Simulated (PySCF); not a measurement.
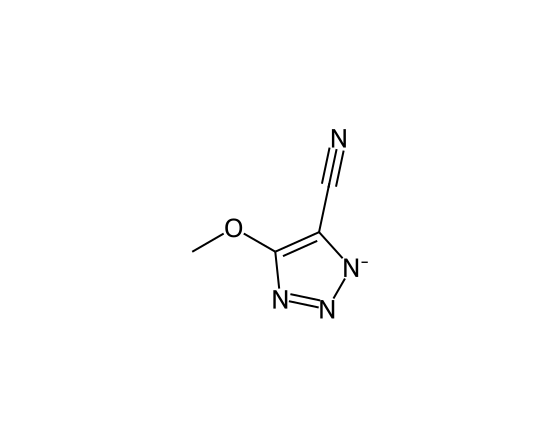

State: charge −1, singlet. The geometry was computed by an optimisation with GFN2-xTB. No frequency run is at hand to confirm it as a minimum. Properties computed with B3LYP/def2-SVPD, gas phase (PySCF 2.14.0).

Q: What is the HOMO energy (Kohn–Sham orbital)?

A: −2.06 eV.

Q: Estimate the mean static polarisability.

A: 84.3 bohr³.

The TDDFT B3LYP/def2-SVPD run behind this (12 atoms in its input) took 53 s of wall time on one thread of Arm Neoverse N1, with a peak memory of 0.84 GiB. The host was shared, so the time is rough.
